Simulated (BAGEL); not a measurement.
# Si2H4O2 (SMILES O1[SiH2]O[SiH2]1) at RI-MP2/def2-SVP (density fitting with qzvpp-jkfit)

What is the energy change on altering one bond length of Si2H4O2 at RI-MP2/def2-SVP (density fitting with qzvpp-jkfit)? 

Program for the calculation: BAGEL 1.2.2.

1 further run of the same task is left out (set aside as unsound or not needed).

## 1. Starting point

The species is Si2H4O2 (8 atoms), meant as a singlet with charge 0. As SMILES, `O1[SiH2]O[SiH2]1`. The coordinates come from a GFN2-xTB relaxation.

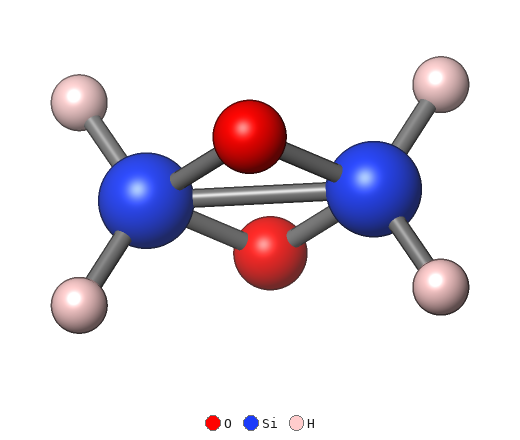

The structure, seen from a chosen angle (oxygen red, silicon blue, hydrogen pink).

## 2. A single-point energy at RI-MP2/def2-SVP (density fitting with qzvpp-jkfit)

The input, job.json:

```json
{ "bagel" : [

{
  "title" : "molecule",
  "basis" : "svp",
  "df_basis" : "qzvpp-jkfit",
  "angstrom" : true,
  "geometry" : [
    { "atom" : "O", "xyz" : [   -0.750250,    0.046050,    0.881630 ] },
    { "atom" : "Si", "xyz" : [    0.052810,    1.201510,   -0.020110 ] },
    { "atom" : "O", "xyz" : [    0.749310,   -0.046160,   -0.881770 ] },
    { "atom" : "Si", "xyz" : [   -0.052010,   -1.201380,    0.020520 ] },
    { "atom" : "H", "xyz" : [   -0.875460,    1.938150,   -0.845190 ] },
    { "atom" : "H", "xyz" : [    1.039170,    1.881590,    0.786440 ] },
    { "atom" : "H", "xyz" : [    0.876100,   -1.938640,    0.845310 ] },
    { "atom" : "H", "xyz" : [   -1.039660,   -1.881120,   -0.786840 ] }
  ]
},
{
  "title" : "hf"
},
{
  "title" : "mp2",
  "ncore" : 12
}

]}
```

The run is started by

```bash
$ BAGEL_NUM_THREADS=1 BAGEL job.json > job.out
```

Standard output:

```text
* using 1 threads per process

  ===============================================================
  ===============================================================

  *** Geometry ***

  { "atom" : "O", "xyz" : [     -1.417767,      0.087022,      1.666039 ] },
  { "atom" : "Si", "xyz" : [      0.099796,      2.270525,     -0.038002 ] },
  { "atom" : "O", "xyz" : [      1.415991,     -0.087230,     -1.666304 ] },
  { "atom" : "Si", "xyz" : [     -0.098285,     -2.270279,      0.038777 ] },
  { "atom" : "H", "xyz" : [     -1.654380,      3.662573,     -1.597178 ] },
  { "atom" : "H", "xyz" : [      1.963747,      3.555690,      1.486156 ] },
  { "atom" : "H", "xyz" : [      1.655589,     -3.663499,      1.597404 ] },
  { "atom" : "H", "xyz" : [     -1.964673,     -3.554802,     -1.486912 ] },

  Number of auxiliary basis functions:      482

  Since a DF basis is specified, we compute 2- and 3-index integrals:
    o Being stored without compression. Storage requirement is 0.027 GB

  Number of basis functions:       84
  Number of electrons      :       48

    * METHOD: MOLECULE                             0.25

  *** RHF ***

  === Nuclear Repulsion ===
   243.1785240210

      * DIIS with orbital gradients will be used.

  === RHF iteration (svp) ===
      0       -729.45674870          0.02227428           0.09
      1       -729.63106764          0.01523098           0.08
      2       -729.74325110          0.00114341           0.08
      3       -729.74438528          0.00014941           0.07
      4       -729.74440260          0.00003004           0.07
      5       -729.74440353          0.00000579           0.07
      6       -729.74440357          0.00000171           0.07
      7       -729.74440357          0.00000094           0.08
      8       -729.74440357          0.00000020           0.07
      9       -729.74440357          0.00000006           0.07
     10       -729.74440357          0.00000001           0.08
     11       -729.74440357          0.00000000           0.10
    * SCF iteration converged.

    * Permanent dipole moment:
           (   -0.003826,    -0.001128,    -0.001152) a.u.

    * METHOD: HF                                   1.12

  *** RHF ***

  === Nuclear Repulsion ===
   243.1785240210

      * DIIS with orbital gradients will be used.

  === RHF iteration (svp) ===
      0       -729.74440357          0.00000000           0.08
    * SCF iteration converged.

    * Permanent dipole moment:
           (   -0.003826,    -0.001128,    -0.001152) a.u.

  === DF-MP2 calculation ===

    * freezing 12 orbitals
    * 3-index integral transformation done
    * assembly done

      MP2 correlation energy:   -0.5490488960      0.04

      MP2 total energy:       -730.2934524670

    * METHOD: MP2                                  0.25

  ===============================================================
```

Wall time 1.8 s (1 thread of Arm Neoverse V1, shared host); peak memory 0.12 GiB.

## 3. The distorted shape

The input, input.json:

```json
{ "bagel" : [

{
  "title" : "molecule",
  "basis" : "svp",
  "df_basis" : "qzvpp-jkfit",
  "angstrom" : "true",
  "geometry" : [
    { "atom" : "O", "xyz" : [       0.434935,       0.861741,       1.850466 ] },
    { "atom" : "Si", "xyz" : [       1.237995,       2.017201,       0.948726 ] },
    { "atom" : "O", "xyz" : [       1.934495,       0.769531,       0.087066 ] },
    { "atom" : "Si", "xyz" : [       1.133175,      -0.385689,       0.989356 ] },
    { "atom" : "H", "xyz" : [       0.309725,       2.753841,       0.123646 ] },
    { "atom" : "H", "xyz" : [       2.224355,       2.697281,       1.755276 ] },
    { "atom" : "H", "xyz" : [       2.061285,      -1.122949,       1.814146 ] },
    { "atom" : "H", "xyz" : [      -1.039660,      -1.881120,      -0.786840 ] }
  ]
},

{ "title" : "hf" },

{ "title" : "mp2", "ncore" : 12 }

]}
```

The run is started by

```bash
$ BAGEL_NUM_THREADS=1 BAGEL input.json > input.out
```

Standard output:

```text
* using 1 threads per process

  ===============================================================
  ===============================================================

  *** Geometry ***

  { "atom" : "O", "xyz" : [      0.821908,      1.628454,      3.496874 ] },
  { "atom" : "Si", "xyz" : [      2.339471,      3.811957,      1.792832 ] },
  { "atom" : "O", "xyz" : [      3.655666,      1.454203,      0.164531 ] },
  { "atom" : "Si", "xyz" : [      2.141390,     -0.728847,      1.869612 ] },
  { "atom" : "H", "xyz" : [      0.585295,      5.204005,      0.233657 ] },
  { "atom" : "H", "xyz" : [      4.203422,      5.097122,      3.316991 ] },
  { "atom" : "H", "xyz" : [      3.895264,     -2.122066,      3.428239 ] },
  { "atom" : "H", "xyz" : [     -1.964673,     -3.554802,     -1.486912 ] },

  Number of auxiliary basis functions:      482

  Since a DF basis is specified, we compute 2- and 3-index integrals:
    o Being stored without compression. Storage requirement is 0.027 GB

  Number of basis functions:       84
  Number of electrons      :       48

    * METHOD: MOLECULE                             0.23

  *** RHF ***

  === Nuclear Repulsion ===
   238.3411748038

      * DIIS with orbital gradients will be used.

  === RHF iteration (svp) ===
      0       -729.24179276          0.02244330           0.07
      1       -729.42780003          0.01545912           0.07
      2       -729.54362507          0.00115003           0.07
      3       -729.54493522          0.00032831           0.07
      4       -729.54502632          0.00007716           0.07
      5       -729.54503315          0.00002375           0.07
      6       -729.54503382          0.00000744           0.07
      7       -729.54503390          0.00000185           0.07
      8       -729.54503391          0.00000087           0.07
      9       -729.54503391          0.00000034           0.07
     10       -729.54503391          0.00000006           0.07
     11       -729.54503391          0.00000002           0.07
     12       -729.54503391          0.00000001           0.07
    * SCF iteration converged.

    * Permanent dipole moment:
           (   -0.887338,    -0.823113,    -0.710816) a.u.

    * METHOD: HF                                   1.09

  *** RHF ***

  === Nuclear Repulsion ===
   238.3411748038

      * DIIS with orbital gradients will be used.

  === RHF iteration (svp) ===
      0       -729.54503391          0.00000000           0.07
    * SCF iteration converged.

    * Permanent dipole moment:
           (   -0.887338,    -0.823113,    -0.710817) a.u.

  === DF-MP2 calculation ===

    * freezing 12 orbitals
    * 3-index integral transformation done
    * assembly done

      MP2 correlation energy:   -0.5762580872      0.04

      MP2 total energy:       -730.1212919965

    * METHOD: MP2                                  0.19

  ===============================================================
```

It took 1.6 s on 1 thread of Arm Neoverse V1, shared host; peak memory 0.12 GiB.

## 4. Summary of results

Level: RI-MP2/def2-SVP (density fitting with qzvpp-jkfit), 12 core orbitals frozen.

| quantity | value |
| --- | --- |
| first shape: total energy | -730.29345 Eh |
| first shape: correlation energy (12 core orbitals frozen) | -549.0 mEh |
| distorted shape: total energy | -730.12129 Eh |
| distorted shape: correlation energy (12 core orbitals frozen) | -576.3 mEh |
| energy change with the Si4–H8 bond stretched from 1.445 to 3.180 Å | 4.685 eV |

In words: One bond (distorted shape) is far stretched, which a spin-restricted single reference describes badly; perturbation theory on it can break down and give far too much correlation. With the Si4–H8 bond stretched from 1.445 to 3.180 Å the energy rises by 4.68 eV (108 kcal/mol). The first shape isn't relaxed at this level, so the change isn't measured from a minimum. A restricted reference can't describe the breaking bond well at this length.
